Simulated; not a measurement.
# Layer-resolved density of states of H/Li(100)

The density of states of H/Li(100), projected onto the atoms of each layer (PBE, 5 × 5 k-points in the plane). Symbols along the top name the layers, the dashed line is the Fermi level. The brightest or darkest 1 % of values share one colour.

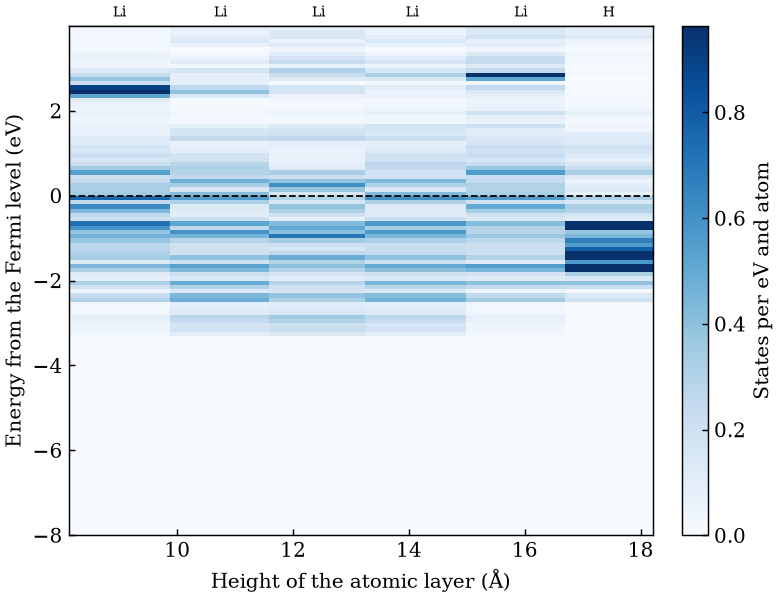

The filled H states in this window gather around −1.4 eV: 86 % of them lie within 0.75 eV of it. Within 1 eV of the Fermi level the Li layer at 9.0 Å has the most states, 0.38 per eV and atom, and several layers, among them the H one at 17.4 Å, the fewest, 0.29. There is one H atom to 48.7 Å² of surface. H sits on the upper face alone, on top of metal atoms; whether it would rather sit elsewhere isn't told here. The lower face is bare.

Values given without a source come from calculations.

The run (relaxation of atoms and DOS, PBE, Li20H, 21 atoms, k-mesh 5×5×1, cutoff 420 eV) took 7.4 min on 4 threads of Arm Neoverse N1, shared host.
